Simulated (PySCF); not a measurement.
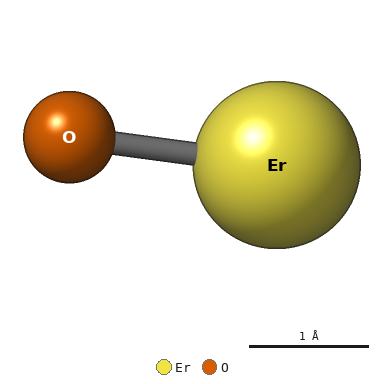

A diatomic species, drawn at its r2SCAN/x2c-TZVPall (UKS) bond length. Charge 0, triplet. Singly occupied orbitals: π↑ σ↓ δ↑ φ↑. Program: PySCF 2.14.0; spin-free X2C-1e, Gaussian nucleus.

Give the equilibrium distance, the harmonic wavenumber and the dissociation energy to ground-configuration atoms with PBE0/x2c-TZVPall (UKS); r2SCAN/x2c-TZVPall (UKS).

The species is ErO.

| level | r_e (Å) | ω_e (cm⁻¹) | D_e (eV) |
| --- | --- | --- | --- |
| PBE0/x2c-TZVPall (UKS) | 1.781 | 878 | 5.67 |
| r2SCAN/x2c-TZVPall (UKS) | 1.790 | 849 | 6.59 |

The run warned: occupation changed along the curve. The determinant isn't a pure spin state (⟨S²⟩ up to 3.00).
